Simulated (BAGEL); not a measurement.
**C3H6F2 (1,3-difluoropropane): RI-MP2/def2-SVP (density fitting with svp-jkfit, cc-pvtz-ri for correlation)**

Aim: the energy change on altering one bond length of C3H6F2 (1,3-difluoropropane) at RI-MP2/def2-SVP (density fitting with svp-jkfit, cc-pvtz-ri for correlation), from 2 runs. 

The results are computed with BAGEL 1.2.2.

5 further runs of the same task are left out: 5 set aside as unsound or not needed.

## Step 1: Starting point

C3H6F2: 11 atoms, total charge 0, spin state singlet. SMILES: `FCCCF`. The coordinates come from a PBE0-D4/def2-TZVP relaxation. This is one conformer, not always the lowest.

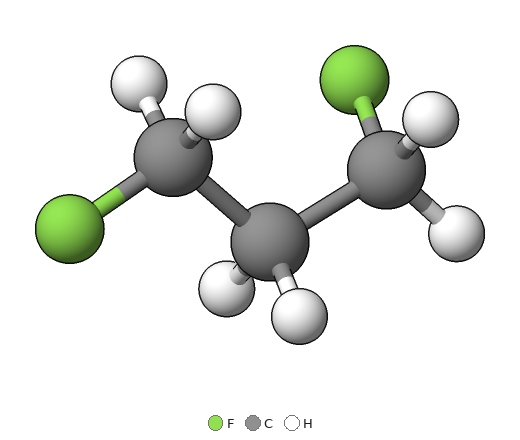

Viewed from a chosen angle; fluorine green, carbon grey, hydrogen white.

## Step 2: The energy at RI-MP2/def2-SVP (density fitting with svp-jkfit, cc-pvtz-ri for correlation)

input.json reads:

```json
{ "bagel": [

{
  "title": "molecule",
  "basis": "svp",
  "df_basis": "svp-jkfit",
  "angstrom": false,
  "geometry": [
    { "atom": "F", "xyz": [ -3.71217800,  2.70741062, -0.20238967 ] },
    { "atom": "C", "xyz": [ -1.35172110,  1.89104893,  0.56805167 ] },
    { "atom": "C", "xyz": [ -0.70864730, -0.56465017, -0.73283579 ] },
    { "atom": "C", "xyz": [  1.82831003, -1.58396844,  0.06557350 ] },
    { "atom": "F", "xyz": [  3.73334293,  0.07596699, -0.62587729 ] },
    { "atom": "H", "xyz": [ -1.40690110,  1.65407728,  2.62407370 ] },
    { "atom": "H", "xyz": [  0.01511781,  3.36711401,  0.10223418 ] },
    { "atom": "H", "xyz": [ -0.73359168, -0.29158474, -2.78092096 ] },
    { "atom": "H", "xyz": [ -2.15069730, -1.97703147, -0.27797871 ] },
    { "atom": "H", "xyz": [  1.93923695, -1.82944386,  2.11800504 ] },
    { "atom": "H", "xyz": [  2.21740463, -3.39772757, -0.84262888 ] }
  ]
},
{ "title": "hf" },
{ "title": "mp2", "ncore": 5, "aux_basis": "cc-pvtz-ri" }

]}
```

On the command line:

```sh
$ BAGEL_NUM_THREADS=1 BAGEL input.json > input.out
```

Log:

```text
* using 1 threads per process

  ===============================================================
  ===============================================================

  *** Geometry ***

  { "atom" : "F", "xyz" : [     -3.712178,      2.707411,     -0.202390 ] },
  { "atom" : "C", "xyz" : [     -1.351721,      1.891049,      0.568052 ] },
  { "atom" : "C", "xyz" : [     -0.708647,     -0.564650,     -0.732836 ] },
  { "atom" : "C", "xyz" : [      1.828310,     -1.583968,      0.065574 ] },
  { "atom" : "F", "xyz" : [      3.733343,      0.075967,     -0.625877 ] },
  { "atom" : "H", "xyz" : [     -1.406901,      1.654077,      2.624074 ] },
  { "atom" : "H", "xyz" : [      0.015118,      3.367114,      0.102234 ] },
  { "atom" : "H", "xyz" : [     -0.733592,     -0.291585,     -2.780921 ] },
  { "atom" : "H", "xyz" : [     -2.150697,     -1.977031,     -0.277979 ] },
  { "atom" : "H", "xyz" : [      1.939237,     -1.829444,      2.118005 ] },
  { "atom" : "H", "xyz" : [      2.217405,     -3.397728,     -0.842629 ] },

  Number of auxiliary basis functions:      487

  Since a DF basis is specified, we compute 2- and 3-index integrals:
    o Being stored without compression. Storage requirement is 0.039 GB

  Number of basis functions:      100
  Number of electrons      :       42

    * METHOD: MOLECULE                             0.23

  *** RHF ***

  === Nuclear Repulsion ===
   184.5035289974

      * DIIS with orbital gradients will be used.

  === RHF iteration (svp) ===
      0       -315.52598600          0.01462762           0.06
      1       -315.67318980          0.00796153           0.06
      2       -315.71675091          0.00153332           0.06
      3       -315.71875943          0.00042470           0.06
      4       -315.71887444          0.00007104           0.06
      5       -315.71888064          0.00001651           0.06
      6       -315.71888111          0.00000505           0.06
      7       -315.71888114          0.00000142           0.06
      8       -315.71888114          0.00000046           0.06
      9       -315.71888114          0.00000019           0.07
     10       -315.71888114          0.00000005           0.06
     11       -315.71888114          0.00000002           0.06
     12       -315.71888114          0.00000001           0.06
    * SCF iteration converged.

    * Permanent dipole moment:
           (   -0.117991,     0.797642,    -0.382311) a.u.

    * METHOD: HF                                   0.96

  *** RHF ***

  === Nuclear Repulsion ===
   184.5035289974

      * DIIS with orbital gradients will be used.

  === RHF iteration (svp) ===
      0       -315.71888114          0.00000000           0.06
    * SCF iteration converged.

    * Permanent dipole moment:
           (   -0.117992,     0.797642,    -0.382311) a.u.

  === DF-MP2 calculation ===

    * freezing 5 orbitals
  Number of auxiliary basis functions:      585

  Since a DF basis is specified, we compute 2- and 3-index integrals:
    o Being stored without compression. Storage requirement is 0.047 GB

  Number of basis functions:      100
  Number of electrons      :       42

    * 3-index integral transformation done
    * assembly done

      MP2 correlation energy:   -0.7875920801      0.40

      MP2 total energy:       -316.5064732239

    * METHOD: MP2                                  0.54

  ===============================================================
```

It took 2 s on 1 thread of Arm Neoverse V2, shared host; peak memory 0.29 GiB.

## Step 3: The distorted shape, same level

job.json reads:

```json
{ "bagel": [

{
  "title": "molecule",
  "basis": "svp",
  "df_basis": "svp-jkfit",
  "geometry": [
    { "atom": "F", "xyz": [ -3.71769789,  2.68370589,  0.00327490 ] },
    { "atom": "C", "xyz": [ -1.35724099,  1.86734421,  0.77371624 ] },
    { "atom": "C", "xyz": [ -0.71416719, -0.58835489, -0.52717123 ] },
    { "atom": "C", "xyz": [  1.82279014, -1.60767316,  0.27123806 ] },
    { "atom": "F", "xyz": [  3.72782304,  0.05226227, -0.42021273 ] },
    { "atom": "H", "xyz": [ -1.40690110,  1.65407728,  2.62407370 ] },
    { "atom": "H", "xyz": [  0.00959792,  3.34340928,  0.30789875 ] },
    { "atom": "H", "xyz": [ -0.73911157, -0.31528947, -2.57525640 ] },
    { "atom": "H", "xyz": [ -2.15621719, -2.00073620, -0.07231415 ] },
    { "atom": "H", "xyz": [  1.93371706, -1.85314859,  2.32366960 ] },
    { "atom": "H", "xyz": [  2.21188474, -3.42143230, -0.63696432 ] }
  ]
},
{ "title": "hf" },
{ "title": "mp2", "ncore": 5, "aux_basis": "cc-pvtz-ri" }

]}
```

On the command line:

```sh
$ BAGEL_NUM_THREADS=1 BAGEL job.json > job.out
```

Log:

```text
* using 1 threads per process

  ===============================================================
  ===============================================================

  *** Geometry ***

  { "atom" : "F", "xyz" : [     -3.717698,      2.683706,      0.003275 ] },
  { "atom" : "C", "xyz" : [     -1.357241,      1.867344,      0.773716 ] },
  { "atom" : "C", "xyz" : [     -0.714167,     -0.588355,     -0.527171 ] },
  { "atom" : "C", "xyz" : [      1.822790,     -1.607673,      0.271238 ] },
  { "atom" : "F", "xyz" : [      3.727823,      0.052262,     -0.420213 ] },
  { "atom" : "H", "xyz" : [     -1.406901,      1.654077,      2.624074 ] },
  { "atom" : "H", "xyz" : [      0.009598,      3.343409,      0.307899 ] },
  { "atom" : "H", "xyz" : [     -0.739112,     -0.315289,     -2.575256 ] },
  { "atom" : "H", "xyz" : [     -2.156217,     -2.000736,     -0.072314 ] },
  { "atom" : "H", "xyz" : [      1.933717,     -1.853149,      2.323670 ] },
  { "atom" : "H", "xyz" : [      2.211885,     -3.421432,     -0.636964 ] },

  Number of auxiliary basis functions:      487

  Since a DF basis is specified, we compute 2- and 3-index integrals:
    o Being stored without compression. Storage requirement is 0.039 GB

  Number of basis functions:      100
  Number of electrons      :       42

    * METHOD: MOLECULE                             0.23

  *** RHF ***

  === Nuclear Repulsion ===
   185.0541525774

      * DIIS with orbital gradients will be used.

  === RHF iteration (svp) ===
      0       -315.51946690          0.01458381           0.06
      1       -315.66558207          0.00787411           0.06
      2       -315.70786837          0.00154053           0.06
      3       -315.70986742          0.00042051           0.06
      4       -315.70997862          0.00007016           0.06
      5       -315.70998453          0.00001643           0.06
      6       -315.70998497          0.00000544           0.06
      7       -315.70998501          0.00000154           0.06
      8       -315.70998501          0.00000056           0.06
      9       -315.70998501          0.00000021           0.07
     10       -315.70998501          0.00000005           0.06
     11       -315.70998501          0.00000002           0.06
     12       -315.70998501          0.00000001           0.06
    * SCF iteration converged.

    * Permanent dipole moment:
           (   -0.120818,     0.797349,    -0.411921) a.u.

    * METHOD: HF                                   0.96

  *** RHF ***

  === Nuclear Repulsion ===
   185.0541525774

      * DIIS with orbital gradients will be used.

  === RHF iteration (svp) ===
      0       -315.70998501          0.00000000           0.06
    * SCF iteration converged.

    * Permanent dipole moment:
           (   -0.120818,     0.797349,    -0.411921) a.u.

  === DF-MP2 calculation ===

    * freezing 5 orbitals
  Number of auxiliary basis functions:      585

  Since a DF basis is specified, we compute 2- and 3-index integrals:
    o Being stored without compression. Storage requirement is 0.047 GB

  Number of basis functions:      100
  Number of electrons      :       42

    * 3-index integral transformation done
    * assembly done

      MP2 correlation energy:   -0.7859526005      0.40

      MP2 total energy:       -316.4959376115

    * METHOD: MP2                                  0.55

  ===============================================================
```

Wall time 2 s (1 thread of Arm Neoverse V2, shared host); peak memory 0.29 GiB.

## Step 4: Summary of results

At RI-MP2/def2-SVP (density fitting with svp-jkfit, cc-pvtz-ri for correlation), 5 core orbitals frozen:

```
                                                         quantity          value
                                        first shape: total energy  -316.50647 Eh
         first shape: correlation energy (5 core orbitals frozen)     -787.6 mEh
                                    distorted shape: total energy  -316.49594 Eh
     distorted shape: correlation energy (5 core orbitals frozen)     -786.0 mEh
energy change with the C2–H6 bond shortened from 1.096 to 0.986 Å       0.287 eV
```

In words: With the C2–H6 bond shortened from 1.096 to 0.986 Å the energy rises by 0.29 eV (6.6 kcal/mol). The first shape isn't relaxed at this level, so the change isn't measured from a minimum.
